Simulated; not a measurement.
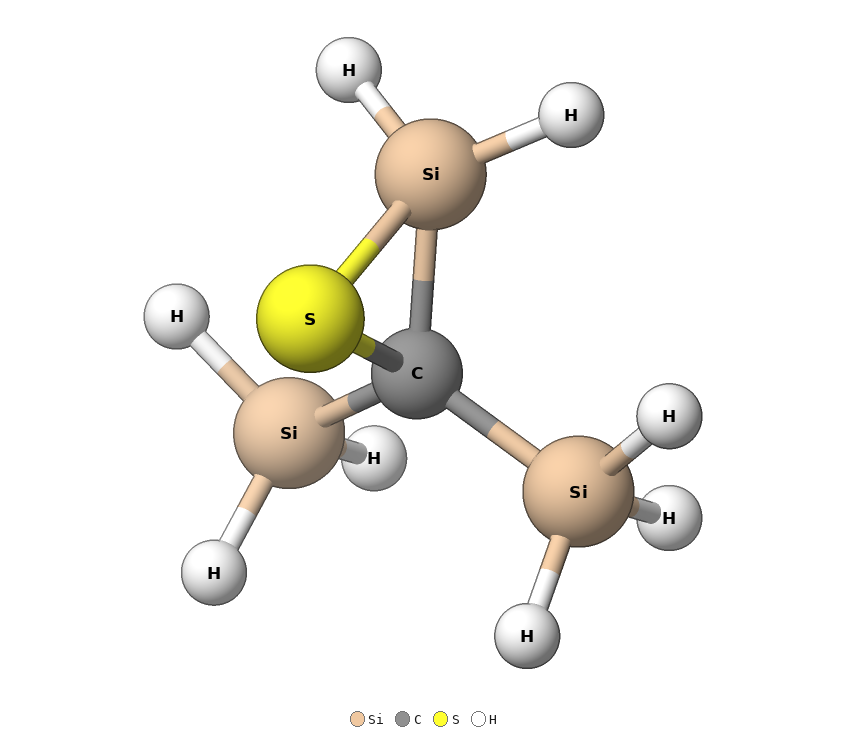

Simulated data, not a measurement (program: the program).

A ball-and-stick model of a molecule.

Q: Count the atoms of each element.

A: CH₈SSi₃, 13 atoms: 1 carbon, 8 hydrogen, 1 sulfur and 3 silicon.

Q: Give a SMILES string for it.

A: [SiH3]C1([SiH3])[SiH2]S1

Q: Describe its rings.

A: Independent rings (smallest set): 1 of 3 members.

Q: Name some functional groups or characteristic bonds that it holds.

A: Among them: Si–H bond.

Q: Give the symmetry (Schoenflies symbol).

A: Cs.

Time and hardware: the PBE0-D4/def2-TZVP relaxation behind this (13 atoms in its input) took 27 s on 4 threads of Arm Neoverse V2. The host was shared with other jobs. The program was a development build.
